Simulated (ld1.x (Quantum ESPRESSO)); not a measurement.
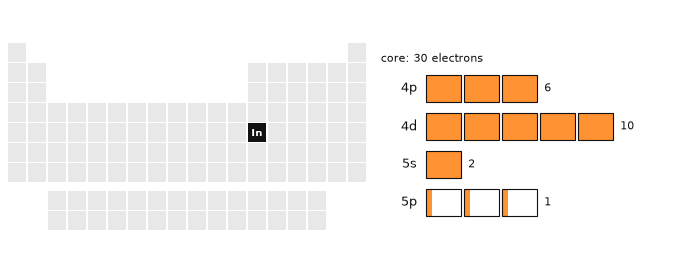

**Figure 1.** Left, the place of indium in the periodic table; right, the valence shells of the reference configuration: a box for each of the 2l + 1 orbitals, shaded by the share of the shell that is filled, with the electron count at the right.

## Run report: In, pseudopotential generation (part 1 of 2)

Indium (In, Z = 49), core [Ar] 3d10 4s2, reference valence 4p6 4d10 5s2 5p1, valence charge 19. Computed at this level: TM potential, revPBE, non-relativistic, made with ld1.x (Quantum ESPRESSO) 7.5.

Input:
```
 &input
   title='In', zed=49., rel=0, dft='REVPBE', iswitch=3,
   config='[Kr] 4d10 5s2 5p1',
   nld=3, rlderiv=2.20, eminld=-8.0, emaxld=5.0, deld=0.04
 /
 &inputp
   pseudotype=2, tm=.true., lloc=1,
   nlcc=.true.,
   file_pseudopw='In.UPF', file_wfcaegen='ae.wfc', file_wfcncgen='nc.wfc', file_beta='beta', file_chi='chi'
 /
3
5S  1  0   2.00   0.00  2.00  2.00  0.0
4D  3  2  10.00   0.00  0.95  0.95  0.0
4P  2  1   6.00   0.00  0.90  0.90  0.0
 &test
   configts(1)='4p6 4d10 5s2 5p1'
 /
```

Input of the test run:
```
 &input
   title='In', zed=49., rel=0, dft='REVPBE', iswitch=2,
   config='[Kr] 4d10 5s2 5p1'
 /
 &test
   file_pseudo='In.UPF', nconf=8,
   configts(1)='4p6 4d10 5s2 5p1',
   configts(2)='4p6 4d10 5s2 5p0',
   configts(3)='4p6 4d10 5s1 5p0',
   configts(4)='4p6 4d10 5s0 5p0',
   configts(5)='4p6 4d9 5s2 5p2',
   configts(6)='4p6 4d10 5s2 5p1.3',
   configts(7)='4p5 4d10 5s2 5p1',
   configts(8)='4p6 4d10 5s1 5p1'
 /
```

Hardware: 1 CPU thread, shared host.

Run as:
```bash
ld1.x < In.in > In.out
```

Output:
```
     Program LD1 v.7.5
     --------------------------- All-electron run ----------------------------

     In

     atomic number is 49.00
     dft =REVPBE   lsd =0 sic =0 latt =0  beta=0.20 tr2=1.0E-14
     Exchange-correlation= REVPBE
                           (   1   4   4   4   0   0   0)
     mesh =1241 r(mesh) = 100.30140 a.u. xmin = -7.00 dx = 0.01250
     1 Ry =  13.60569312 eV

     n l     nl                  e(Ry)          e(Ha)          e(eV)
     1 0     1S 1( 2.00)     -1969.6333      -984.8167    -26798.2265
     2 0     2S 1( 2.00)      -288.4267      -144.2134     -3924.2458
     2 1     2P 1( 6.00)      -269.3349      -134.6674     -3664.4876
     3 0     3S 1( 2.00)       -54.5263       -27.2631      -741.8679
     3 1     3P 1( 6.00)       -46.7156       -23.3578      -635.5988
     4 0     4S 1( 2.00)        -8.1454        -4.0727      -110.8240
     4 1     4P 1( 6.00)        -5.5984        -2.7992       -76.1696
     3 2     3D 1(10.00)       -32.2575       -16.1287      -438.8853
     4 2     4D 1(10.00)        -1.4526        -0.7263       -19.7638
     5 0     5S 1( 2.00)        -0.5570        -0.2785        -7.5779
     5 1     5P 1( 1.00)        -0.1869        -0.0935        -2.5431

     final scf error:  1.7E-15 reached in  27 iterations

     Etot =  -11484.614113 Ry,   -5742.307057 Ha, -156256.135259 eV

     Ekin =   11479.980317 Ry,    5739.990159 Ha,  156193.089252 eV
     Encl =  -27322.429183 Ry,  -13661.214592 Ha, -371740.586840 eV
     Eh   =    4669.596929 Ry,    2334.798464 Ha,   63533.102818 eV
     Exc  =    -311.762176 Ry,    -155.881088 Ha,   -4241.740488 eV

     normalization and overlap integrals

     s(1S/1S) =  1.000000  <r> =   0.0311  <r2> =    0.0013  r(max) =   0.0207
     s(2S/2S) =  1.000000  <r> =   0.1343  <r2> =    0.0212  r(max) =   0.1145
     s(2P/2P) =  1.000000  <r> =   0.1146  <r2> =    0.0160  r(max) =   0.0892
     s(3S/3S) =  1.000000  <r> =   0.3616  <r2> =    0.1493  r(max) =   0.3273
     s(3P/3P) =  1.000000  <r> =   0.3529  <r2> =    0.1443  r(max) =   0.3153
     s(4S/4S) =  1.000000  <r> =   0.8787  <r2> =    0.8740  r(max) =   0.7951
     s(4P/4P) =  1.000000  <r> =   0.9352  <r2> =    1.0005  r(max) =   0.8255
     s(3D/3D) =  1.000000  <r> =   0.3243  <r2> =    0.1248  r(max) =   0.2581
     s(4D/4D) =  1.000000  <r> =   1.1695  <r2> =    1.6411  r(max) =   0.9237
     s(5S/5S) =  1.000000  <r> =   2.7265  <r2> =    8.5420  r(max) =   2.2438
     s(5P/5P) =  1.000000  <r> =   3.7704  <r2> =   16.8975  r(max) =   2.9174

     ------------------------ End of All-electron run ------------------------

     --------------------- Generating NC pseudopotential ---------------------

      Generating local pot.: lloc=1, matching radius rcloc =   0.9000

      Computing core charge for nlcc:

       r > 0.57 : true rho core
       r < 0.57 : rho core = a sin(br)/r    a=  46.41  b=   4.65

      Integrated core pseudo-charge :   9.89

      Wfc   5S  rcut= 1.980  Using Troullier-Martins method

      Wfc   4D  rcut= 0.959  Using Troullier-Martins method

     ------------------- End of pseudopotential generation -------------------

     --------------------------- All-electron run ----------------------------

     In

     atomic number is 49.00
     dft =REVPBE   lsd =0 sic =0 latt =0  beta=0.20 tr2=1.0E-14
     Exchange-correlation= REVPBE
                           (   1   4   4   4   0   0   0)
     mesh =1241 r(mesh) = 100.30140 a.u. xmin = -7.00 dx = 0.01250
     1 Ry =  13.60569312 eV

     n l     nl                  e(Ry)          e(Ha)          e(eV)
     1 0     1S 1( 2.00)     -1969.6333      -984.8167    -26798.2265
     2 0     2S 1( 2.00)      -288.4267      -144.2134     -3924.2458
     2 1     2P 1( 6.00)      -269.3349      -134.6674     -3664.4876
     3 0     3S 1( 2.00)       -54.5263       -27.2631      -741.8679
     3 1     3P 1( 6.00)       -46.7156       -23.3578      -635.5988
     4 0     4S 1( 2.00)        -8.1454        -4.0727      -110.8240
     4 1     4P 1( 6.00)        -5.5984        -2.7992       -76.1696
     3 2     3D 1(10.00)       -32.2575       -16.1287      -438.8853
     4 2     4D 1(10.00)        -1.4526        -0.7263       -19.7638
     5 0     5S 1( 2.00)        -0.5570        -0.2785        -7.5779
     5 1     5P 1( 1.00)        -0.1869        -0.0935        -2.5431

     final scf error:  1.7E-15 reached in  27 iterations

     Etot =  -11484.614113 Ry,   -5742.307057 Ha, -156256.135259 eV

     Ekin =   11479.980317 Ry,    5739.990159 Ha,  156193.089252 eV
     Encl =  -27322.429183 Ry,  -13661.214592 Ha, -371740.586840 eV
     Eh   =    4669.596929 Ry,    2334.798464 Ha,   63533.102818 eV
     Exc  =    -311.762176 Ry,    -155.881088 Ha,   -4241.740488 eV

     normalization and overlap integrals

     s(1S/1S) =  1.000000  <r> =   0.0311  <r2> =    0.0013  r(max) =   0.0207
     s(2S/2S) =  1.000000  <r> =   0.1343  <r2> =    0.0212  r(max) =   0.1145
     s(2P/2P) =  1.000000  <r> =   0.1146  <r2> =    0.0160  r(max) =   0.0892
     s(3S/3S) =  1.000000  <r> =   0.3616  <r2> =    0.1493  r(max) =   0.3273
     s(3P/3P) =  1.000000  <r> =   0.3529  <r2> =    0.1443  r(max) =   0.3153
     s(4S/4S) =  1.000000  <r> =   0.8787  <r2> =    0.8740  r(max) =   0.7951
     s(4P/4P) =  1.000000  <r> =   0.9352  <r2> =    1.0005  r(max) =   0.8255
     s(3D/3D) =  1.000000  <r> =   0.3243  <r2> =    0.1248  r(max) =   0.2581
     s(4D/4D) =  1.000000  <r> =   1.1695  <r2> =    1.6411  r(max) =   0.9237
     s(5S/5S) =  1.000000  <r> =   2.7265  <r2> =    8.5420  r(max) =   2.2438
     s(5P/5P) =  1.000000  <r> =   3.7704  <r2> =   16.8975  r(max) =   2.9174

     ------------------------ End of All-electron run ------------------------

     Computing logarithmic derivative in   2.20218
     Computing logarithmic derivative in   2.20218
     Computing the partial wave expansion
     R is outside the sphere for l=    0 j= 0.00
       no projector for channel:   1
     R is outside the sphere for l=    2 j= 0.00

     ---------------------- Testing the pseudopotential ----------------------

     In

     atomic number is 49.00   valence charge is 19.00
     dft =REVPBE   lsd =0 sic =0 latt =0  beta=0.20 tr2=1.0E-14
     mesh =1241 r(mesh) = 100.30140 xmin = -7.00 dx = 0.01250

     n l     nl             e AE (Ry)        e PS (Ry)    De AE-PS (Ry)
     2 1     4P   1( 6.00)       -5.59836       -5.59836       -0.00000
     3 2     4D   1(10.00)       -1.45261       -1.45261       -0.00000
     1 0     5S   1( 2.00)       -0.55697       -0.55697       -0.00000
     3 1     5P   1( 1.00)       -0.18691       -0.18887        0.00196

     eps = 5.7E-15  iter = 12

     Etot =  -11484.614113 Ry,   -5742.307057 Ha, -156256.135259 eV
     Etotps =  -320.053410 Ry,    -160.026705 Ha,   -4354.548481 eV

     Ekin =     130.965159 Ry,      65.482580 Ha,    1781.871768 eV
     Encl =    -635.196316 Ry,    -317.598158 Ha,   -8642.286151 eV
     Ehrt =     252.459963 Ry,     126.229982 Ha,    3434.892788 eV
     Ecxc =     -58.048066 Ry,     -29.024033 Ha,    -789.784175 eV
     (Ecc =     -24.809520 Ry,     -12.404760 Ha,    -337.550714 eV)
     Epseu=     -10.234150 Ry,      -5.117075 Ha,    -139.242711 eV

     ---------------------- End of pseudopotential test ----------------------
```

Output of the test run (extracts):
```
     ---------------------- Testing the pseudopotential ----------------------

     In

     atomic number is 49.00   valence charge is 19.00
     dft =REVPBE   lsd =0 sic =0 latt =0  beta=0.20 tr2=1.0E-14
     mesh =1241 r(mesh) = 100.30140 xmin = -7.00 dx = 0.01250

     n l     nl             e AE (Ry)        e PS (Ry)    De AE-PS (Ry)
     2 1     4P   1( 6.00)       -5.59836       -5.59836       -0.00000
     3 2     4D   1(10.00)       -1.45261       -1.45261       -0.00000
     1 0     5S   1( 2.00)       -0.55697       -0.55697       -0.00000
     3 1     5P   1( 1.00)       -0.18691       -0.18887        0.00196

     eps = 5.9E-15  iter = 12

     Etot =  -11484.614114 Ry,   -5742.307057 Ha, -156256.135268 eV
     Etotps =  -320.053410 Ry,    -160.026705 Ha,   -4354.548483 eV

     Ekin =     130.965159 Ry,      65.482580 Ha,    1781.871767 eV
     Encl =    -635.196316 Ry,    -317.598158 Ha,   -8642.286153 eV
     Ehrt =     252.459963 Ry,     126.229982 Ha,    3434.892789 eV
     Ecxc =     -58.048066 Ry,     -29.024033 Ha,    -789.784175 eV
     (Ecc =     -24.809520 Ry,     -12.404760 Ha,    -337.550714 eV)
     Epseu=     -10.234150 Ry,      -5.117075 Ha,    -139.242711 eV

     ---------------------- End of pseudopotential test ----------------------

     ---------------------- Testing the pseudopotential ----------------------

     In

     atomic number is 49.00   valence charge is 19.00
     dft =REVPBE   lsd =0 sic =0 latt =0  beta=0.20 tr2=1.0E-14
     mesh =1241 r(mesh) = 100.30140 xmin = -7.00 dx = 0.01250

     n l     nl             e AE (Ry)        e PS (Ry)    De AE-PS (Ry)
     2 1     4P   1( 6.00)       -6.14085       -6.15001        0.00917  !
     3 2     4D   1(10.00)       -1.99392       -2.00205        0.00813  !
     1 0     5S   1( 2.00)       -1.03699       -1.04753        0.01054  !
     3 1     5P   1( 0.00)       -0.61511       -0.62969        0.01458  !

     eps = 1.1E-15  iter =  9

     Etot =  -11484.220793 Ry,   -5742.110397 Ha, -156250.783867 eV
     Etotps =  -319.652021 Ry,    -159.826011 Ha,   -4349.087305 eV
     dEtot_ae =       0.393321 Ry
     dEtot_ps =       0.401389 Ry,   Delta E=      -0.008068 Ry

     Ekin =     130.521203 Ry,      65.260601 Ha,    1775.831429 eV
     Encl =    -624.752109 Ry,    -312.376054 Ha,   -8500.185468 eV
     Ehrt =     242.378215 Ry,     121.189107 Ha,    3297.723613 eV
     Ecxc =     -57.658616 Ry,     -28.829308 Ha,    -784.485434 eV
     (Ecc =     -24.809520 Ry,     -12.404760 Ha,    -337.550714 eV)
     Epseu=     -10.140714 Ry,      -5.070357 Ha,    -137.971445 eV

     ---------------------- End of pseudopotential test ----------------------

     ---------------------- Testing the pseudopotential ----------------------

     In

     atomic number is 49.00   valence charge is 19.00
     dft =REVPBE   lsd =0 sic =0 latt =0  beta=0.20 tr2=1.0E-14
     mesh =1241 r(mesh) = 100.30140 xmin = -7.00 dx = 0.01250

     n l     nl             e AE (Ry)        e PS (Ry)    De AE-PS (Ry)
     2 1     4P   1( 6.00)       -6.89728       -6.90312        0.00583  !
     3 2     4D   1(10.00)       -2.74167       -2.74903        0.00736  !
     1 0     5S   1( 1.00)       -1.65059       -1.66956        0.01897  !
     3 1     5P   1( 0.00)       -1.16900       -1.19339        0.02439  !

     eps = 6.7E-15  iter =  9

     Etot =  -11482.881304 Ry,   -5741.440652 Ha, -156232.559186 eV
     Etotps =  -318.297433 Ry,    -159.148717 Ha,   -4330.657196 eV
     dEtot_ae =       1.732810 Ry
     dEtot_ps =       1.755977 Ry,   Delta E=      -0.023167 Ry

     Ekin =     130.950901 Ry,      65.475451 Ha,    1781.677777 eV
     Encl =    -610.618299 Ry,    -305.309149 Ha,   -8307.885185 eV
     Ehrt =     229.318919 Ry,     114.659460 Ha,    3120.042841 eV
     Ecxc =     -57.128471 Ry,     -28.564236 Ha,    -777.272449 eV
     (Ecc =     -24.809520 Ry,     -12.404760 Ha,    -337.550714 eV)
     Epseu=     -10.820484 Ry,      -5.410242 Ha,    -147.220181 eV

     ---------------------- End of pseudopotential test ----------------------

     ---------------------- Testing the pseudopotential ----------------------

     In

     atomic number is 49.00   valence charge is 19.00
     dft =REVPBE   lsd =0 sic =0 latt =0  beta=0.20 tr2=1.0E-14
     mesh =1241 r(mesh) = 100.30140 xmin = -7.00 dx = 0.01250

     n l     nl             e AE (Ry)        e PS (Ry)    De AE-PS (Ry)
     2 1     4P   1( 6.00)       -7.72522       -7.72084       -0.00437
     3 2     4D   1(10.00)       -3.55665       -3.55787        0.00122
     1 0     5S   1( 0.00)       -2.31888       -2.33543        0.01655  !
     3 1     5P   1( 0.00)       -1.78186       -1.80673        0.02487  !

     eps = 9.2E-16  iter =  9

     Etot =  -11480.901166 Ry,   -5740.450583 Ha, -156205.618034 eV
     Etotps =  -316.298541 Ry,    -158.149271 Ha,   -4303.460887 eV
     dEtot_ae =       3.712948 Ry
     dEtot_ps =       3.754869 Ry,   Delta E=      -0.041921 Ry

     Ekin =     131.443388 Ry,      65.721694 Ha,    1788.378404 eV
     Encl =    -595.276279 Ry,    -297.638139 Ha,   -8099.146372 eV
     Ehrt =     215.856725 Ry,     107.928362 Ha,    2936.880355 eV
     Ecxc =     -56.597893 Ry,     -28.298946 Ha,    -770.053562 eV
     (Ecc =     -24.809520 Ry,     -12.404760 Ha,    -337.550714 eV)
     Epseu=     -11.724483 Ry,      -5.862241 Ha,    -159.519711 eV

     ---------------------- End of pseudopotential test ----------------------
```

(Continued in part 2.) Outcome of the run: generated, with a ghost state.

Run time: the run behind this took 1.9 s of wall time on one thread (processor not recorded).
